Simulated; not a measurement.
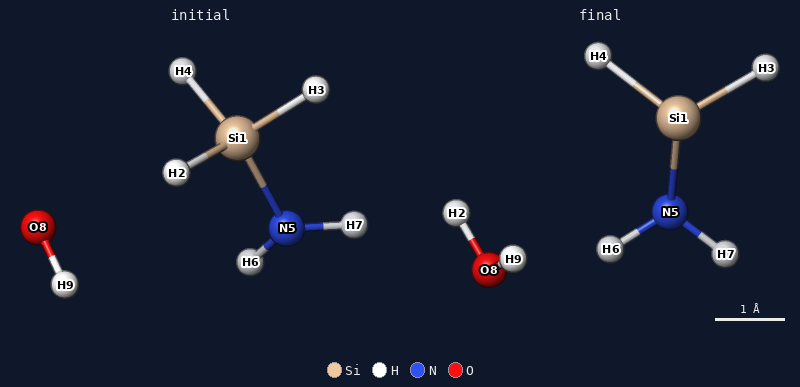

The structure of SiNH6O (multiplicity 2) before (left) and after (right) a relaxation, at one scale.

Style: ball-and-stick. Shown at a tilt.

The run was meant to prepare an end point of a later path (reaction) calculation, from a guessed geometry; whether the relaxed structure still is that end point isn't judged here.

Computed with an electronic-structure code, UKS PBE/6-31G*. Set-up: collinear spin; force threshold 0.03 eV/Å; at most 50 steps.

What changed between the two?

Answer. H2 moves most after the best rigid fit: 2.11 Å. Largest moves by element: H 2.11 Å, O 1.09 Å, Si 0.72 Å, N 0.35 Å. Among the contacts that change: Si1–H2 1.480 → 3.537 Å, H2–O8 2.197 → 0.979 Å, O8–H9 0.992 → 0.979 Å, N5–H6 1.020 → 1.031 Å. New bonds form, among them: H2–O8 (2.20 → 0.98 Å). Bonds break, among them: Si1–H2 (1.48 → 3.54 Å). Bond angles that change, for instance: H4–Si1–N5 115.8° → 106.6°, Si1–N5–H6 120.8° → 114.4°. Over 23 accepted moves (28 points after the start) the energy falls by 1.428 eV. Largest force component: 0.77 eV/Å at the start, 0.021 eV/Å at the end. The line search rejected the trial steps at points 8, 12, 16, 22, 25 of the run, counted from 0. Cost: 75 s on 1 thread of Arm Neoverse V2, with other jobs on the host, peak memory 0.14 GiB.
